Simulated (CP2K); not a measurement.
# C5H6S (3-methylthiophene) at 3 levels

Wanted: a comparison of 3 runs (PDG, DFTB3-DIAG, GFN1-xTB) of C5H6S (3-methylthiophene). 

The results are computed with CP2K 2026.2.

3 further runs of the same task are left out: 2 that didn't finish, 1 set aside as unsound or not needed.

## (1) The molecule

C5H6S has 12 atoms, charge 0, and is taken as a singlet. SMILES: `Cc1ccsc1`. The shape is that of a GFN2-xTB optimisation.

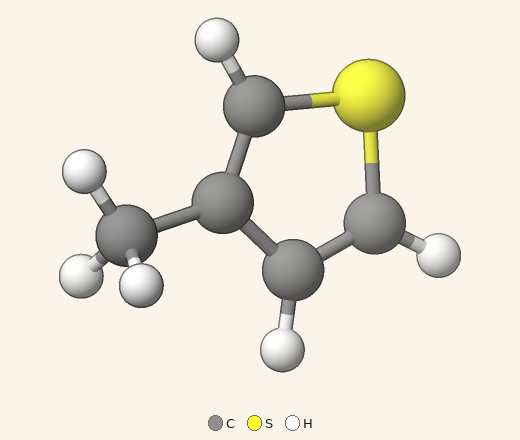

The structure, seen from a chosen angle (carbon grey, sulfur yellow, hydrogen white).

## (2) Energy and forces at PDG (run 1)

gas.inp

```
&GLOBAL
 PROJECT gas
 RUN_TYPE ENERGY_FORCE
 PRINT_LEVEL MEDIUM
&END GLOBAL

&FORCE_EVAL
 METHOD QS
 &DFT
  &QS
   METHOD PDG
   EPS_DEFAULT 1.0E-10
   &SE
    &COULOMB
     CUTOFF [angstrom] 50
     RC_RANGE [angstrom] 0
    &END COULOMB
    &EXCHANGE
     CUTOFF [angstrom] 50
     RC_RANGE [angstrom] 0
    &END EXCHANGE
   &END SE
  &END QS
  &POISSON
   PERIODIC NONE
   POISSON_SOLVER ANALYTIC
  &END POISSON
  &SCF
   SCF_GUESS ATOMIC
   EPS_SCF 1.0E-07
   MAX_SCF 40
   &OT
    MINIMIZER DIIS
    PRECONDITIONER FULL_SINGLE_INVERSE
   &END OT
   &OUTER_SCF
    EPS_SCF 1.0E-07
    MAX_SCF 8
   &END OUTER_SCF
  &END SCF
  &PRINT
   &MOMENTS
    PERIODIC F
    REFERENCE COM
    MAX_MOMENT 1
   &END MOMENTS
   &MO_CUBES
    NLUMO 5
    NHOMO -1
    WRITE_CUBE F
   &END MO_CUBES
   &HIRSHFELD OFF
   &END HIRSHFELD
  &END PRINT
 &END DFT
 &SUBSYS
  &CELL
   ABC 11 11.5 12.8
   PERIODIC NONE
  &END CELL
  &COORD
   C     -0.557850    -0.594560     1.528530
   C     -0.161900     0.028580     0.231050
   C      0.771200    -0.556630    -0.667540
   C      0.974320     0.189310    -1.779530
   S      0.035960     1.630710    -1.769570
   C     -0.635500     1.210980    -0.240970
   H     -1.291860     0.021700     2.042540
   H     -0.984960    -1.582490     1.357460
   H      0.313870    -0.711550     2.171880
   H      1.262380    -1.494890    -0.479210
   H      1.618640    -0.012890    -2.611860
   H     -1.344320     1.871730     0.217210
  &END COORD
  &TOPOLOGY
   &CENTER_COORDINATES
   &END CENTER_COORDINATES
  &END TOPOLOGY
 &END SUBSYS
 &PRINT
  &FORCES ON
  &END FORCES
 &END PRINT
&END FORCE_EVAL
```

On the command line:

```sh
OMP_NUM_THREADS=1 cp2k.psmp -i gas.inp -o gas.out
```

Log:

```text
CP2K| version string:                                       CP2K version 2026.2
[...]
 GLOBAL| Method name                                                        CP2K
[...]
 GLOBAL| Run type                                                   ENERGY_FORCE
[...]
                             - Atoms:                                         12
[...]
                             - Spherical basis functions:                     30
[...]
 Number of electrons:                                                         32
[...]
     1 OT DIIS     0.80E-01    0.0     0.26610773       -24.2536342983 -2.43E+01
[...]
    19 OT DIIS     0.80E-01    0.0     0.00000009       -31.7902026952 -5.50E-12
  *** SCF run converged in    19 steps ***
  Core-core repulsion energy [eV]:                           2513.32652463826571
  Core Hamiltonian energy [eV]:                             -1307.59215143263145
  Two-electron integral energy [eV]:                        -4141.57956324357110
  Electronic energy [eV]:                                   -3378.38193305441700
  Total energy [eV]:                                         -865.05540841615152
  Atomic reference energy [eV]:                               865.68913050548917
  Heat of formation [kcal/mol]:                                14.61397971116526
[...]
 SE_DIPOLE| Moment [Debye]          0.06243550       0.02455114      -0.13520517
 SE_DIPOLE| Derivative [a.u.]       0.00000000       0.00000000       0.00000000
 *** WARNING in qs_scf_post_se.F:140 :: Printing of MO cube files not ***
 *** implemented for Semi-Empirical method.                           ***
 ENERGY| Total FORCE_EVAL ( QS ) energy [hartree]            -31.790202695176575
 FORCES| Atomic forces [hartree/bohr]
 FORCES|   Atom     x               y               z               |f|
 FORCES|      1  7.18747887E-03  8.02927001E-03 -2.01263071E-02   2.28297452E-02
 FORCES|      2 -1.07252822E-02 -1.85095991E-03  1.94756580E-02   2.23105129E-02
 FORCES|      3  8.13998292E-03 -1.14066831E-02 -1.29851058E-03   1.40733035E-02
 FORCES|      4 -1.12827883E-02  2.50105190E-02 -7.87795729E-03   2.85462709E-02
 FORCES|      5  1.45338883E-03 -1.28592878E-02  1.10719385E-02   1.70311903E-02
 FORCES|      6  2.82593705E-03  1.33102477E-02 -1.84598193E-02   2.29328049E-02
 FORCES|      7 -1.35600089E-03 -2.40892619E-03  4.58975513E-03   5.35793952E-03
 FORCES|      8 -1.08921523E-03 -7.68734010E-04  3.62739156E-03   3.86462305E-03
 FORCES|      9 -1.68858248E-03 -1.30844088E-03  3.16347839E-03   3.81718796E-03
 FORCES|     10  6.34225530E-03 -1.37071236E-02  4.07830652E-03   1.56442329E-02
 FORCES|     11  1.08440738E-02 -7.92582497E-03 -9.28027573E-03   1.63259350E-02
 FORCES|     12 -1.06512477E-02  5.88594362E-03  1.10363418E-02   1.64284586E-02
 FORCES| Sum     5.55111512E-17 -6.24500451E-16 -8.67361738E-17
[...]
```

It took 0.7 s on 1 thread of Arm Neoverse V1, shared host.

## (3) The energy at DFTB3-DIAG (run 2)

job.inp

```
&GLOBAL
  PROJECT_NAME job
  RUN_TYPE ENERGY
  PRINT_LEVEL MEDIUM
&END

&FORCE_EVAL
  METHOD Quickstep
  &DFT
    # Quickstep
    &QS
      METHOD DFTB
      EPS_DEFAULT 1.0E-12
      &DFTB
        SELF_CONSISTENT T
        DIAGONAL_DFTB3 T
        HB_SR_GAMMA T
        &PARAMETER
          PARAM_FILE_PATH DFTB/scc
          PARAM_FILE_NAME scc_parameter
          UFF_FORCE_FIELD uff_table
        &END
      &END
    &END
    # no periodic images
    &POISSON
      PERIODIC NONE
      POISSON_SOLVER ANALYTIC
    &END
    # SCF settings
    &SCF
      SCF_GUESS ATOMIC
      EPS_SCF 1.0E-06
      MAX_SCF 25
      &OT
        MINIMIZER CG
        PRECONDITIONER FULL_ALL
        ENERGY_GAP 0.01
        STEPSIZE 0.3
      &END
      &OUTER_SCF
        EPS_SCF 1.0E-06
        MAX_SCF 2
      &END
    &END
    # extra output
    &PRINT
      &MOMENTS
        PERIODIC F
        REFERENCE COM
        MAX_MOMENT 1
      &END
      &MO_CUBES
        NLUMO 5
        NHOMO -1
        WRITE_CUBE F
      &END
      &HIRSHFELD OFF
      &END
    &END
  &END
  &SUBSYS
    &CELL
      ABC 19 19.5 20.8
      PERIODIC NONE
    &END
    &COORD
      C     -0.557850    -0.594560     1.528530
      C     -0.161900     0.028580     0.231050
      C      0.771200    -0.556630    -0.667540
      C      0.974320     0.189310    -1.779530
      S      0.035960     1.630710    -1.769570
      C     -0.635500     1.210980    -0.240970
      H     -1.291860     0.021700     2.042540
      H     -0.984960    -1.582490     1.357460
      H      0.313870    -0.711550     2.171880
      H      1.262380    -1.494890    -0.479210
      H      1.618640    -0.012890    -2.611860
      H     -1.344320     1.871730     0.217210
    &END
    &TOPOLOGY
      &CENTER_COORDINATES
      &END
    &END
    &KIND C
      DFTB3_PARAM -0.1492
    &END
    &KIND S
      DFTB3_PARAM -0.11
    &END
    &KIND H
      DFTB3_PARAM -0.1857
    &END
  &END
&END
```

On the command line:

```sh
OMP_NUM_THREADS=1 cp2k.psmp -i job.inp > job.out 2>&1
```

Log:

```text
CP2K| version string:                                       CP2K version 2026.2
[...]
 GLOBAL| Method name                                                        CP2K
[...]
 GLOBAL| Run type                                                         ENERGY
[...]
 *** WARNING in qs_kind_types.F:2297 :: Information provided in the input ***
 *** file regarding BASIS for KIND <C> will be ignored!                   ***
 *** WARNING in qs_kind_types.F:2297 :: Information provided in the input ***
 *** file regarding BASIS for KIND <S> will be ignored!                   ***
 *** WARNING in qs_kind_types.F:2297 :: Information provided in the input ***
 *** file regarding BASIS for KIND <H> will be ignored!                   ***
[...]
                             - Atoms:                                         12
[...]
                             - Spherical basis functions:                     35
[...]
 Number of electrons:                                                         32
[...]
     1 OT CG       0.30E+00    0.0     0.28867114        -9.8614837344 -9.86E+00
[...]
     7 OT CG       0.17E+00    0.0     0.00000087       -13.2880920816 -1.18E-09
  *** SCF run converged in     7 steps ***
[...]
 TB_DIPOLE| Moment [Debye]         -0.01233350      -0.63753883       0.69413788
 TB_DIPOLE| Derivative [a.u.]       0.00000000       0.00000000       0.00000000
 *** WARNING in qs_scf_post_tb.F:608 :: Printing of MO cube files not ***
 *** implemented for TB methods.                                      ***
 ENERGY| Total FORCE_EVAL ( QS ) energy [hartree]            -13.288092081562885
[...]
```

Wall time 0.64 s (1 thread of Arm Neoverse V1, shared host).

## (4) Energy and forces at GFN1-xTB (run 3)

qs.inp

```
&FORCE_EVAL
  METHOD QS
  &DFT
    CHARGE 0
    MULTIPLICITY 1
    &QS
      METHOD XTB
      EPS_DEFAULT 1.0E-10
      &XTB
        GFN_TYPE TBLITE
        &TBLITE
          METHOD GFN1
        &END
        CHECK_ATOMIC_CHARGES F
      &END
    &END
    &POISSON
      PERIODIC NONE
      POISSON_SOLVER ANALYTIC
    &END
    &SCF
      SCF_GUESS ATOMIC
      EPS_SCF 1.0E-06
      MAX_SCF 150
      ADDED_MOS 4
      MAX_DIIS 2
      &DIAGONALIZATION
        ALGORITHM STANDARD
      &END
      &MIXING
        METHOD DIRECT_P_MIXING
        ALPHA 0.4
      &END
      &SMEAR ON
        METHOD FERMI_DIRAC
        ELECTRONIC_TEMPERATURE [K] 300
      &END
    &END
    &PRINT
      &MOMENTS
        PERIODIC F
        REFERENCE COM
        MAX_MOMENT 1
      &END
      &MO ON
        ENERGIES T
        OCCUPATION_NUMBERS T
        NDIGITS 6
        &EACH
          QS_SCF 0
        &END
        ADD_LAST NUMERIC
      &END
      &HIRSHFELD OFF
      &END
    &END
  &END
  &SUBSYS
    &CELL
      ABC [angstrom] 15 15.5 16.8
      PERIODIC NONE
    &END
    &COORD
      C      6.804990     7.010820    10.148520
      C      7.200940     7.633960     8.851040
      C      8.134040     7.048750     7.952450
      C      8.337160     7.794690     6.840460
      S      7.398800     9.236090     6.850420
      C      6.727340     8.816360     8.379020
      H      6.070980     7.627080    10.662530
      H      6.377880     6.022890     9.977450
      H      7.676710     6.893830    10.791870
      H      8.625220     6.110490     8.140780
      H      8.981480     7.592490     6.008130
      H      6.018520     9.477110     8.837200
    &END
  &END
  &PRINT
    &FORCES ON
    &END
  &END
&END

&GLOBAL
  PROJECT_NAME qs
  RUN_TYPE ENERGY_FORCE
  PRINT_LEVEL LOW
&END
```

On the command line:

```sh
OMP_NUM_THREADS=1 cp2k.psmp -i qs.inp -o qs.out
```

Log:

```text
CP2K| version string:                                       CP2K version 2026.2
[...]
 GLOBAL| Method name                                                        CP2K
[...]
 GLOBAL| Run type                                                   ENERGY_FORCE
[...]
                             - Atoms:                                         12
[...]
                             - Spherical basis functions:                     41
[...]
 Number of electrons:                                                         32
[...]
  *** SCF run converged in    10 steps ***
[...]
  Fermi energy:                                                -0.28961897008515
[...]
 TB_DIPOLE| Moment [Debye]         -0.04206895      -0.19103431       0.27137475
 TB_DIPOLE| Derivative [a.u.]       0.00000000       0.00000000       0.00000000
[...]
 ENERGY| Total FORCE_EVAL ( QS ) energy [hartree]            -17.483733137429844
 FORCES| Atomic forces [hartree/bohr]
 FORCES|   Atom     x               y               z               |f|
 FORCES|      1 -2.38317295E-04 -1.58582055E-03  2.01946180E-03   2.57872990E-03
 FORCES|      2  7.04046226E-05  1.55452325E-03 -1.68802783E-03   2.29585219E-03
 FORCES|      3  1.75726538E-03 -2.57163069E-03 -1.86246936E-04   3.12024902E-03
 FORCES|      4 -3.77614010E-03  5.48936841E-03  4.12605704E-04   6.67552568E-03
 FORCES|      5 -7.40060578E-05 -1.73104198E-04  2.72845598E-04   3.31491599E-04
 FORCES|      6  1.66126967E-03  2.04884558E-03 -4.77736512E-03   5.45717900E-03
 FORCES|      7 -1.20934018E-03  6.46170923E-04  1.09103294E-03   1.75225381E-03
 FORCES|      8 -7.65056897E-04 -1.27841116E-03  2.54473748E-04   1.51142451E-03
 FORCES|      9  9.77811615E-04 -2.88286184E-04  1.26892509E-03   1.62769634E-03
 FORCES|     10  1.72606852E-03 -3.72678006E-03  1.08286423E-03   4.24744595E-03
 FORCES|     11  2.68688011E-03 -1.86652171E-03 -2.40744192E-03   4.06189668E-03
 FORCES|     12 -2.81683940E-03  1.75164639E-03  2.65687269E-03   4.24992021E-03
 FORCES| Sum    -4.81385765E-17  1.77592316E-16  2.09467860E-16
[...]
```

It took 0.28 s on 1 thread of Arm Neoverse V1, shared host.

## (5) The series

```csv
run,level,task,SCF convergence threshold,energy (Eh),dipole moment (D),largest force (eV/Å),wall time
1,PDG,gradient,1e-07,-31.790203,0.15,1.468,0.7 s
2,DFTB3-DIAG,energy,1e-06,-13.288092,0.94,–,0.64 s
3,GFN1-xTB,gradient,1e-06,-17.483733,0.33,0.343,0.28 s
```

## (6) Results

| quantity | value |
| --- | --- |
| run 3: total energy | -17.48373 Eh |
| run 3: dipole moment (from atomic charges alone) | 0.33 D |
| run 3: HOMO energy | -11.14 eV |
| run 3: LUMO energy | -7.00 eV |
| run 3: HOMO–LUMO gap | 4.13 eV |
| run 3: largest force on an atom | 0.343 eV/Å |

What this shows: The dipole moment (its size) runs from 0.15 D (PDG) to 0.94 D (DFTB3-DIAG). Some of these are taken from atomic charges alone. Force-field and semi-empirical energies have zeros of their own, so their totals don't compare. All runs together took 1.6 s, the longest 0.7 s.
